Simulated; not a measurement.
## Molecular dynamics of WH5BrF2 (part 1 of 5)

System: WH5BrF2.
Method: RKS CAM-B3LYP-D4/def2-SVP.

It belongs to a series of runs on one base structure; here: dynamics from the highest image of the converged band. Figures and captions count atoms from 1; the log counts them from 0 in places.

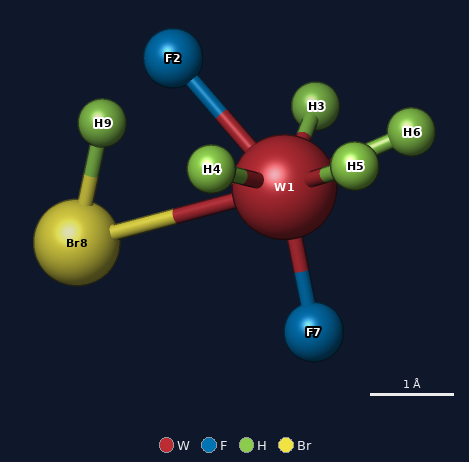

Figure 1. The structure as given in the input (ball-and-stick view, seen at a tilt; atoms are numbered from 1 in the order of the input). Sticks mark near contacts.

Input
```yaml
crystal:
  periodic: [false, false, false]
  atoms:
    - { symbol: W, position_ang: [0.115327, 0.123805, -0.045781] }
    - { symbol: F, position_ang: [0.360187, 0.372169, 1.99195] }
    - { symbol: H, position_ang: [1.142512, -1.042622, 0.59353] }
    - { symbol: H, position_ang: [-1.077762, 1.117551, 0.59702] }
    - { symbol: H, position_ang: [-1.480619, -0.312349, -0.296938] }
    - { symbol: H, position_ang: [-0.277487, -1.48307, -0.299237] }
    - { symbol: F, position_ang: [0.615598, 0.641333, -1.713006] }
    - { symbol: Br, position_ang: [2.082824, 2.142366, 0.740295] }
    - { symbol: H, position_ang: [1.266521, 1.302518, 1.792268] }
basis:
  gaussian: { orbitals: def2-SVP }
hamiltonian:
  xc: cam_b3lyp
  dispersion: d4
md:
  timestep: 0.5
  n_steps: 200
  ensemble: nve
  temperature: 100.0
  initial_velocities: maxwell_boltzmann
  seed: 7584
```

Run on 4 threads of Arm Neoverse V2, 24 GiB of memory available, shared host.

Launched with:
```bash
dft run input.yaml --threads 4 --pin off --max-ram 5120MiB --backend cpu --events-out ev --progress --plain --runs-dir out
```

Log
```
Engine: dft, aarch64-unknown-linux-gnu
Functional definition: CAM-B3LYP
  parameter alpha = 0.19
  parameter beta = 0.46
  parameter omega = 0.33/bohr
  parameter ac = 0.81
  exchange = (1 - alpha - beta)*b88_x + beta*b88_x_sr(omega) + alpha*exact_x + beta*exact_x_lr(omega)
  correlation = (1 - ac)*vwn5_c + ac*lyp_c
1241 factors; integrals over basis functions are off by at most 3.5e-4 eV
335 factors; integrals over basis functions are off by at most 1.2e-6 eV
mean field evaluation 1: about -77372.0299 eV, gradient 4.2e1 eV
mean field evaluation 2: about -77365.9064 eV, gradient 7.5e1 eV
mean field evaluation 4: about -77375.1602 eV, gradient 2.7e0 eV
mean field evaluation 8: about -77375.2147 eV, gradient 5.3e-2 eV
mean field evaluation 16: about -77375.2147 eV, gradient 1.1e-4 eV
mean field -77375.21467820 eV, -2843.4866926197 hartree, gradient 4.4e-5 eV, S^2 0.000000; 0 other end points of the search recorded, 0 dependent functions left out
the calculation of the forces begins
reference -77375.21482773 eV, -2843.4866981147 hartree; 36, 36 occupied and 81, 81 virtual orbitals, 1241 factors
md step     0: t =     0.00 fs  T =   100.0 K  F+E_penalty+E_count = -77375.39626213 eV  E_kin = 0.090482 eV  conserved = -77375.30578013 eV  (32 SCF iters)
these checks for a lower state are left out or cut short: starts, cluster_reference, orbital_swaps, neighbouring_geometries, increment
1241 factors; integrals over basis functions are off by at most 3.4e-4 eV
335 factors; integrals over basis functions are off by at most 1.2e-6 eV
mean field -77375.21448760 eV, -2843.4866856151 hartree, gradient 1.3e-5 eV, S^2 0.000000; 0 other end points of the search recorded, 0 dependent functions left out
the calculation of the forces begins
reference -77375.21463712 eV, -2843.4866911101 hartree; 36, 36 occupied and 81, 81 virtual orbitals, 1241 factors
md step     1: t =     0.50 fs  T =    99.8 K  F+E_penalty+E_count = -77375.39607241 eV  E_kin = 0.090295 eV  conserved = -77375.30577729 eV  (39 SCF iters, 7 dispersion substeps)
[... from here on the SCF iterations and repeated set-up lines of each step are left out, up to the last step ...]
md step     2: t =     1.00 fs  T =    98.6 K  F+E_penalty+E_count = -77375.39496708 eV  E_kin = 0.089199 eV  conserved = -77375.30576774 eV  (39 SCF iters, 7 dispersion substeps)
md step     3: t =     1.50 fs  T =    96.5 K  F+E_penalty+E_count = -77375.39310050 eV  E_kin = 0.087348 eV  conserved = -77375.30575276 eV  (39 SCF iters, 7 dispersion substeps)
md step     4: t =     2.00 fs  T =    93.9 K  F+E_penalty+E_count = -77375.39071213 eV  E_kin = 0.084978 eV  conserved = -77375.30573455 eV  (39 SCF iters, 7 dispersion substeps)
md step     5: t =     2.50 fs  T =    91.0 K  F+E_penalty+E_count = -77375.38809174 eV  E_kin = 0.082376 eV  conserved = -77375.30571594 eV  (40 SCF iters, 7 dispersion substeps)
md step     6: t =     3.00 fs  T =    88.2 K  F+E_penalty+E_count = -77375.38553491 eV  E_kin = 0.079835 eV  conserved = -77375.30569991 eV  (40 SCF iters, 7 dispersion substeps)
md step     7: t =     3.50 fs  T =    85.8 K  F+E_penalty+E_count = -77375.38329659 eV  E_kin = 0.077608 eV  conserved = -77375.30568889 eV  (40 SCF iters, 7 dispersion substeps)
md step     8: t =     4.00 fs  T =    83.8 K  F+E_penalty+E_count = -77375.38155222 eV  E_kin = 0.075868 eV  conserved = -77375.30568444 eV  (41 SCF iters, 7 dispersion substeps)
md step     9: t =     4.50 fs  T =    82.5 K  F+E_penalty+E_count = -77375.38037340 eV  E_kin = 0.074687 eV  conserved = -77375.30568666 eV  (41 SCF iters, 7 dispersion substeps)
md step    10: t =     5.00 fs  T =    81.8 K  F+E_penalty+E_count = -77375.37972458 eV  E_kin = 0.074030 eV  conserved = -77375.30569485 eV  (41 SCF iters, 7 dispersion substeps)
md step    11: t =     5.50 fs  T =    81.5 K  F+E_penalty+E_count = -77375.37947822 eV  E_kin = 0.073771 eV  conserved = -77375.30570680 eV  (40 SCF iters, 7 dispersion substeps)
md step    12: t =     6.00 fs  T =    81.5 K  F+E_penalty+E_count = -77375.37944795 eV  E_kin = 0.073728 eV  conserved = -77375.30571977 eV  (40 SCF iters, 7 dispersion substeps)
md step    13: t =     6.50 fs  T =    81.5 K  F+E_penalty+E_count = -77375.37943022 eV  E_kin = 0.073699 eV  conserved = -77375.30573111 eV  (40 SCF iters, 7 dispersion substeps)
md step    14: t =     7.00 fs  T =    81.2 K  F+E_penalty+E_count = -77375.37924634 eV  E_kin = 0.073508 eV  conserved = -77375.30573865 eV  (40 SCF iters, 7 dispersion substeps)
md step    15: t =     7.50 fs  T =    80.7 K  F+E_penalty+E_count = -77375.37877711 eV  E_kin = 0.073036 eV  conserved = -77375.30574103 eV  (40 SCF iters, 7 dispersion substeps)
md step    16: t =     8.00 fs  T =    79.8 K  F+E_penalty+E_count = -77375.37798444 eV  E_kin = 0.072247 eV  conserved = -77375.30573791 eV  (36 SCF iters, 7 dispersion substeps)
md step    17: t =     8.50 fs  T =    78.7 K  F+E_penalty+E_count = -77375.37691737 eV  E_kin = 0.071188 eV  conserved = -77375.30572984 eV  (39 SCF iters, 7 dispersion substeps)
md step    18: t =     9.00 fs  T =    77.3 K  F+E_penalty+E_count = -77375.37570318 eV  E_kin = 0.069985 eV  conserved = -77375.30571826 eV  (39 SCF iters, 7 dispersion substeps)
md step    19: t =     9.50 fs  T =    76.1 K  F+E_penalty+E_count = -77375.37452589 eV  E_kin = 0.068821 eV  conserved = -77375.30570494 eV  (39 SCF iters, 7 dispersion substeps)
md step    20: t =    10.00 fs  T =    75.0 K  F+E_penalty+E_count = -77375.37359723 eV  E_kin = 0.067905 eV  conserved = -77375.30569196 eV  (40 SCF iters, 7 dispersion substeps)
md step    21: t =    10.50 fs  T =    74.5 K  F+E_penalty+E_count = -77375.37312391 eV  E_kin = 0.067443 eV  conserved = -77375.30568128 eV  (40 SCF iters, 7 dispersion substeps)
md step    22: t =    11.00 fs  T =    74.7 K  F+E_penalty+E_count = -77375.37327635 eV  E_kin = 0.067602 eV  conserved = -77375.30567464 eV  (39 SCF iters, 7 dispersion substeps)
md step    23: t =    11.50 fs  T =    75.7 K  F+E_penalty+E_count = -77375.37416200 eV  E_kin = 0.068489 eV  conserved = -77375.30567288 eV  (40 SCF iters, 7 dispersion substeps)
md step    24: t =    12.00 fs  T =    77.5 K  F+E_penalty+E_count = -77375.37580821 eV  E_kin = 0.070131 eV  conserved = -77375.30567671 eV  (41 SCF iters, 7 dispersion substeps)
md step    25: t =    12.50 fs  T =    80.1 K  F+E_penalty+E_count = -77375.37815374 eV  E_kin = 0.072468 eV  conserved = -77375.30568585 eV  (41 SCF iters, 7 dispersion substeps)
md step    26: t =    13.00 fs  T =    83.3 K  F+E_penalty+E_count = -77375.38105285 eV  E_kin = 0.075353 eV  conserved = -77375.30569939 eV  (40 SCF iters, 7 dispersion substeps)
md step    27: t =    13.50 fs  T =    86.8 K  F+E_penalty+E_count = -77375.38429036 eV  E_kin = 0.078575 eV  conserved = -77375.30571573 eV  (39 SCF iters, 7 dispersion substeps)
md step    28: t =    14.00 fs  T =    90.5 K  F+E_penalty+E_count = -77375.38760676 eV  E_kin = 0.081874 eV  conserved = -77375.30573271 eV  (39 SCF iters, 7 dispersion substeps)
md step    29: t =    14.50 fs  T =    93.9 K  F+E_penalty+E_count = -77375.39073156 eV  E_kin = 0.084983 eV  conserved = -77375.30574826 eV  (39 SCF iters, 7 dispersion substeps)
md step    30: t =    15.00 fs  T =    96.9 K  F+E_penalty+E_count = -77375.39341911 eV  E_kin = 0.087659 eV  conserved = -77375.30576001 eV  (39 SCF iters, 7 dispersion substeps)
md step    31: t =    15.50 fs  T =    99.2 K  F+E_penalty+E_count = -77375.39548446 eV  E_kin = 0.089718 eV  conserved = -77375.30576617 eV  (39 SCF iters, 7 dispersion substeps)
md step    32: t =    16.00 fs  T =   100.6 K  F+E_penalty+E_count = -77375.39683186 eV  E_kin = 0.091066 eV  conserved = -77375.30576565 eV  (39 SCF iters, 7 dispersion substeps)
md step    33: t =    16.50 fs  T =   101.4 K  F+E_penalty+E_count = -77375.39747154 eV  E_kin = 0.091713 eV  conserved = -77375.30575833 eV  (39 SCF iters, 7 dispersion substeps)
md step    34: t =    17.00 fs  T =   101.4 K  F+E_penalty+E_count = -77375.39752064 eV  E_kin = 0.091775 eV  conserved = -77375.30574527 eV  (39 SCF iters, 7 dispersion substeps)
md step    35: t =    17.50 fs  T =   101.1 K  F+E_penalty+E_count = -77375.39718672 eV  E_kin = 0.091458 eV  conserved = -77375.30572869 eV  (34 SCF iters, 7 dispersion substeps)
md step    36: t =    18.00 fs  T =   100.6 K  F+E_penalty+E_count = -77375.39673467 eV  E_kin = 0.091024 eV  conserved = -77375.30571098 eV  (40 SCF iters, 7 dispersion substeps)
md step    37: t =    18.50 fs  T =   100.3 K  F+E_penalty+E_count = -77375.39644438 eV  E_kin = 0.090749 eV  conserved = -77375.30569525 eV  (40 SCF iters, 7 dispersion substeps)
md step    38: t =    19.00 fs  T =   100.4 K  F+E_penalty+E_count = -77375.39656370 eV  E_kin = 0.090880 eV  conserved = -77375.30568412 eV  (39 SCF iters, 7 dispersion substeps)
md step    39: t =    19.50 fs  T =   101.2 K  F+E_penalty+E_count = -77375.39726775 eV  E_kin = 0.091588 eV  conserved = -77375.30567933 eV  (39 SCF iters, 7 dispersion substeps)
md step    40: t =    20.00 fs  T =   102.7 K  F+E_penalty+E_count = -77375.39863196 eV  E_kin = 0.092950 eV  conserved = -77375.30568151 eV  (40 SCF iters, 7 dispersion substeps)
md step    41: t =    20.50 fs  T =   104.9 K  F+E_penalty+E_count = -77375.40062338 eV  E_kin = 0.094934 eV  conserved = -77375.30568960 eV  (39 SCF iters, 7 dispersion substeps)
md step    42: t =    21.00 fs  T =   107.7 K  F+E_penalty+E_count = -77375.40311331 eV  E_kin = 0.097411 eV  conserved = -77375.30570202 eV  (40 SCF iters, 7 dispersion substeps)
md step    43: t =    21.50 fs  T =   110.7 K  F+E_penalty+E_count = -77375.40590495 eV  E_kin = 0.100189 eV  conserved = -77375.30571627 eV  (40 SCF iters, 7 dispersion substeps)
md step    44: t =    22.00 fs  T =   113.9 K  F+E_penalty+E_count = -77375.40877267 eV  E_kin = 0.103043 eV  conserved = -77375.30572985 eV  (40 SCF iters, 7 dispersion substeps)
md step    45: t =    22.50 fs  T =   116.9 K  F+E_penalty+E_count = -77375.41150301 eV  E_kin = 0.105763 eV  conserved = -77375.30574020 eV  (39 SCF iters, 7 dispersion substeps)
md step    46: t =    23.00 fs  T =   119.6 K  F+E_penalty+E_count = -77375.41393213 eV  E_kin = 0.108186 eV  conserved = -77375.30574578 eV  (39 SCF iters, 7 dispersion substeps)
md step    47: t =    23.50 fs  T =   121.8 K  F+E_penalty+E_count = -77375.41597171 eV  E_kin = 0.110226 eV  conserved = -77375.30574581 eV  (39 SCF iters, 7 dispersion substeps)
md step    48: t =    24.00 fs  T =   123.7 K  F+E_penalty+E_count = -77375.41762175 eV  E_kin = 0.111881 eV  conserved = -77375.30574028 eV  (40 SCF iters, 7 dispersion substeps)
md step    49: t =    24.50 fs  T =   125.2 K  F+E_penalty+E_count = -77375.41896978 eV  E_kin = 0.113239 eV  conserved = -77375.30573039 eV  (40 SCF iters, 7 dispersion substeps)
md step    50: t =    25.00 fs  T =   126.5 K  F+E_penalty+E_count = -77375.42017566 eV  E_kin = 0.114458 eV  conserved = -77375.30571737 eV  (40 SCF iters, 7 dispersion substeps)
md step    51: t =    25.50 fs  T =   127.9 K  F+E_penalty+E_count = -77375.42144832 eV  E_kin = 0.115745 eV  conserved = -77375.30570324 eV  (40 SCF iters, 7 dispersion substeps)
md step    52: t =    26.00 fs  T =   129.7 K  F+E_penalty+E_count = -77375.42301436 eV  E_kin = 0.117324 eV  conserved = -77375.30569008 eV  (40 SCF iters, 7 dispersion substeps)
md step    53: t =    26.50 fs  T =   132.0 K  F+E_penalty+E_count = -77375.42508482 eV  E_kin = 0.119405 eV  conserved = -77375.30567987 eV  (35 SCF iters, 7 dispersion substeps)
md step    54: t =    27.00 fs  T =   135.0 K  F+E_penalty+E_count = -77375.42782347 eV  E_kin = 0.122149 eV  conserved = -77375.30567424 eV  (40 SCF iters, 7 dispersion substeps)
md step    55: t =    27.50 fs  T =   138.9 K  F+E_penalty+E_count = -77375.43132100 eV  E_kin = 0.125647 eV  conserved = -77375.30567420 eV  (40 SCF iters, 7 dispersion substeps)
md step    56: t =    28.00 fs  T =   143.6 K  F+E_penalty+E_count = -77375.43557878 eV  E_kin = 0.129899 eV  conserved = -77375.30568000 eV  (39 SCF iters, 7 dispersion substeps)
md step    57: t =    28.50 fs  T =   149.0 K  F+E_penalty+E_count = -77375.44050517 eV  E_kin = 0.134814 eV  conserved = -77375.30569107 eV  (39 SCF iters, 7 dispersion substeps)
md step    58: t =    29.00 fs  T =   155.0 K  F+E_penalty+E_count = -77375.44592530 eV  E_kin = 0.140219 eV  conserved = -77375.30570590 eV  (40 SCF iters, 7 dispersion substeps)
md step    59: t =    29.50 fs  T =   161.2 K  F+E_penalty+E_count = -77375.45160436 eV  E_kin = 0.145882 eV  conserved = -77375.30572246 eV  (38 SCF iters, 7 dispersion substeps)
md step    60: t =    30.00 fs  T =   167.5 K  F+E_penalty+E_count = -77375.45728063 eV  E_kin = 0.151542 eV  conserved = -77375.30573835 eV  (38 SCF iters, 7 dispersion substeps)
md step    61: t =    30.50 fs  T =   173.5 K  F+E_penalty+E_count = -77375.46270399 eV  E_kin = 0.156953 eV  conserved = -77375.30575108 eV  (39 SCF iters, 7 dispersion substeps)
md step    62: t =    31.00 fs  T =   178.9 K  F+E_penalty+E_count = -77375.46767396 eV  E_kin = 0.161915 eV  conserved = -77375.30575878 eV  (38 SCF iters, 7 dispersion substeps)
md step    63: t =    31.50 fs  T =   183.8 K  F+E_penalty+E_count = -77375.47206999 eV  E_kin = 0.166310 eV  conserved = -77375.30576030 eV  (38 SCF iters, 7 dispersion substeps)
md step    64: t =    32.00 fs  T =   188.0 K  F+E_penalty+E_count = -77375.47586901 eV  E_kin = 0.170113 eV  conserved = -77375.30575559 eV  (38 SCF iters, 7 dispersion substeps)
md step    65: t =    32.50 fs  T =   191.6 K  F+E_penalty+E_count = -77375.47914627 eV  E_kin = 0.173400 eV  conserved = -77375.30574577 eV  (38 SCF iters, 7 dispersion substeps)
md step    66: t =    33.00 fs  T =   194.9 K  F+E_penalty+E_count = -77375.48205815 eV  E_kin = 0.176325 eV  conserved = -77375.30573280 eV  (38 SCF iters, 7 dispersion substeps)
md step    67: t =    33.50 fs  T =   197.9 K  F+E_penalty+E_count = -77375.48481040 eV  E_kin = 0.179091 eV  conserved = -77375.30571936 eV  (38 SCF iters, 7 dispersion substeps)
md step    68: t =    34.00 fs  T =   201.0 K  F+E_penalty+E_count = -77375.48761626 eV  E_kin = 0.181908 eV  conserved = -77375.30570799 eV  (37 SCF iters, 7 dispersion substeps)
md step    69: t =    34.50 fs  T =   204.4 K  F+E_penalty+E_count = -77375.49065417 eV  E_kin = 0.184953 eV  conserved = -77375.30570139 eV  (40 SCF iters, 7 dispersion substeps)
md step    70: t =    35.00 fs  T =   208.1 K  F+E_penalty+E_count = -77375.49403061 eV  E_kin = 0.188330 eV  conserved = -77375.30570080 eV  (40 SCF iters, 7 dispersion substeps)
md step    71: t =    35.50 fs  T =   212.3 K  F+E_penalty+E_count = -77375.49775906 eV  E_kin = 0.192053 eV  conserved = -77375.30570634 eV  (40 SCF iters, 7 dispersion substeps)
md step    72: t =    36.00 fs  T =   216.7 K  F+E_penalty+E_count = -77375.50175720 eV  E_kin = 0.196040 eV  conserved = -77375.30571692 eV  (33 SCF iters, 9 dispersion substeps)
md step    73: t =    36.50 fs  T =   221.2 K  F+E_penalty+E_count = -77375.50586323 eV  E_kin = 0.200133 eV  conserved = -77375.30573060 eV  (38 SCF iters, 9 dispersion substeps)
md step    74: t =    37.00 fs  T =   225.6 K  F+E_penalty+E_count = -77375.50986712 eV  E_kin = 0.204123 eV  conserved = -77375.30574459 eV  (38 SCF iters, 9 dispersion substeps)
md step    75: t =    37.50 fs  T =   229.7 K  F+E_penalty+E_count = -77375.51355187 eV  E_kin = 0.207795 eV  conserved = -77375.30575696 eV  (37 SCF iters, 9 dispersion substeps)
md step    76: t =    38.00 fs  T =   233.2 K  F+E_penalty+E_count = -77375.51673133 eV  E_kin = 0.210966 eV  conserved = -77375.30576487 eV  (38 SCF iters, 9 dispersion substeps)
md step    77: t =    38.50 fs  T =   236.0 K  F+E_penalty+E_count = -77375.51928519 eV  E_kin = 0.213517 eV  conserved = -77375.30576779 eV  (37 SCF iters, 9 dispersion substeps)
md step    78: t =    39.00 fs  T =   238.1 K  F+E_penalty+E_count = -77375.52117460 eV  E_kin = 0.215409 eV  conserved = -77375.30576530 eV  (38 SCF iters, 9 dispersion substeps)
md step    79: t =    39.50 fs  T =   239.5 K  F+E_penalty+E_count = -77375.52244498 eV  E_kin = 0.216687 eV  conserved = -77375.30575844 eV  (39 SCF iters, 9 dispersion substeps)
md step    80: t =    40.00 fs  T =   240.3 K  F+E_penalty+E_count = -77375.52321087 eV  E_kin = 0.217462 eV  conserved = -77375.30574889 eV  (38 SCF iters, 9 dispersion substeps)
md step    81: t =    40.50 fs  T =   240.8 K  F+E_penalty+E_count = -77375.52362974 eV  E_kin = 0.217891 eV  conserved = -77375.30573868 eV  (38 SCF iters, 9 dispersion substeps)
md step    82: t =    41.00 fs  T =   241.1 K  F+E_penalty+E_count = -77375.52387033 eV  E_kin = 0.218140 eV  conserved = -77375.30572985 eV  (39 SCF iters, 9 dispersion substeps)
md step    83: t =    41.50 fs  T =   241.3 K  F+E_penalty+E_count = -77375.52408195 eV  E_kin = 0.218358 eV  conserved = -77375.30572358 eV  (40 SCF iters, 9 dispersion substeps)
md step    84: t =    42.00 fs  T =   241.7 K  F+E_penalty+E_count = -77375.52437223 eV  E_kin = 0.218651 eV  conserved = -77375.30572084 eV  (38 SCF iters, 9 dispersion substeps)
md step    85: t =    42.50 fs  T =   242.1 K  F+E_penalty+E_count = -77375.52479406 eV  E_kin = 0.219072 eV  conserved = -77375.30572161 eV  (39 SCF iters, 9 dispersion substeps)
md step    86: t =    43.00 fs  T =   242.7 K  F+E_penalty+E_count = -77375.52534486 eV  E_kin = 0.219619 eV  conserved = -77375.30572540 eV  (39 SCF iters, 9 dispersion substeps)
md step    87: t =    43.50 fs  T =   243.4 K  F+E_penalty+E_count = -77375.52597459 eV  E_kin = 0.220243 eV  conserved = -77375.30573119 eV  (40 SCF iters, 9 dispersion substeps)
md step    88: t =    44.00 fs  T =   244.1 K  F+E_penalty+E_count = -77375.52660021 eV  E_kin = 0.220862 eV  conserved = -77375.30573789 eV  (39 SCF iters, 9 dispersion substeps)
md step    89: t =    44.50 fs  T =   244.7 K  F+E_penalty+E_count = -77375.52712271 eV  E_kin = 0.221378 eV  conserved = -77375.30574464 eV  (39 SCF iters, 9 dispersion substeps)
md step    90: t =    45.00 fs  T =   245.0 K  F+E_penalty+E_count = -77375.52744326 eV  E_kin = 0.221692 eV  conserved = -77375.30575077 eV  (35 SCF iters, 9 dispersion substeps)
md step    91: t =    45.50 fs  T =   245.0 K  F+E_penalty+E_count = -77375.52747634 eV  E_kin = 0.221721 eV  conserved = -77375.30575499 eV  (40 SCF iters, 9 dispersion substeps)
md step    92: t =    46.00 fs  T =   244.7 K  F+E_penalty+E_count = -77375.52716237 eV  E_kin = 0.221405 eV  conserved = -77375.30575715 eV  (38 SCF iters, 9 dispersion substeps)
md step    93: t =    46.50 fs  T =   243.9 K  F+E_penalty+E_count = -77375.52647336 eV  E_kin = 0.220716 eV  conserved = -77375.30575699 eV  (38 SCF iters, 9 dispersion substeps)
md step    94: t =    47.00 fs  T =   242.8 K  F+E_penalty+E_count = -77375.52541655 eV  E_kin = 0.219662 eV  conserved = -77375.30575458 eV  (38 SCF iters, 9 dispersion substeps)
md step    95: t =    47.50 fs  T =   241.2 K  F+E_penalty+E_count = -77375.52403314 eV  E_kin = 0.218283 eV  conserved = -77375.30575023 eV  (38 SCF iters, 9 dispersion substeps)
md step    96: t =    48.00 fs  T =   239.4 K  F+E_penalty+E_count = -77375.52239275 eV  E_kin = 0.216648 eV  conserved = -77375.30574456 eV  (38 SCF iters, 9 dispersion substeps)
md step    97: t =    48.50 fs  T =   237.4 K  F+E_penalty+E_count = -77375.52058372 eV  E_kin = 0.214845 eV  conserved = -77375.30573836 eV  (38 SCF iters, 9 dispersion substeps)
md step    98: t =    49.00 fs  T =   235.4 K  F+E_penalty+E_count = -77375.51870046 eV  E_kin = 0.212968 eV  conserved = -77375.30573251 eV  (39 SCF iters, 9 dispersion substeps)
md step    99: t =    49.50 fs  T =   233.3 K  F+E_penalty+E_count = -77375.51682993 eV  E_kin = 0.211102 eV  conserved = -77375.30572763 eV  (39 SCF iters, 9 dispersion substeps)
md step   100: t =    50.00 fs  T =   231.3 K  F+E_penalty+E_count = -77375.51504062 eV  E_kin = 0.209316 eV  conserved = -77375.30572452 eV  (40 SCF iters, 9 dispersion substeps)
md step   101: t =    50.50 fs  T =   229.5 K  F+E_penalty+E_count = -77375.51337420 eV  E_kin = 0.207651 eV  conserved = -77375.30572317 eV  (40 SCF iters, 9 dispersion substeps)
```

Time and hardware: the CAM-B3LYP-D4/def2-SVP dynamics run behind this (9 atoms in its input) took 8.3 min (wall time) on 4 threads of Arm Neoverse V2. The machine was shared with other jobs. The program was a development build.
